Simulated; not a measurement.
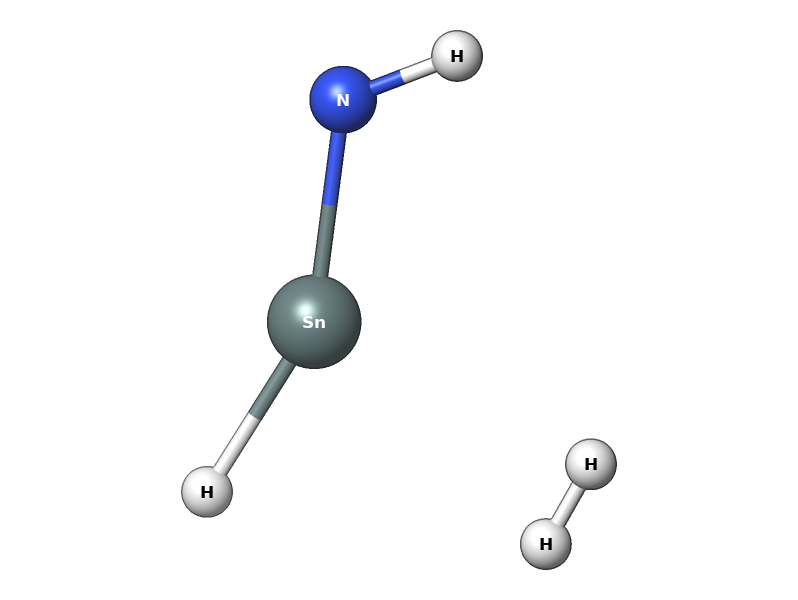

Rendered structure (ball-and-stick style).

Charge +1, singlet. The geometry was computed by an optimisation with PBE0-D4/def2-TZVP. No frequency run is at hand to confirm it as a minimum.

Describe the molecule.

It has 6 atoms: 4 hydrogen, 1 nitrogen and 1 tin (H₄NSn⁺). Judged by distances it falls into 2 fragments: H2NSn, H2. This geometry has Cs symmetry. All atoms lie on one plane. Coordination: 1 N bent; 1 Sn bent.

Time and hardware: the PBE0-D4/def2-TZVP run behind this (6 atoms in its input) took 17 s (wall time) on 2 threads of Arm Neoverse V2. The host was shared with other jobs. The program was a development build.
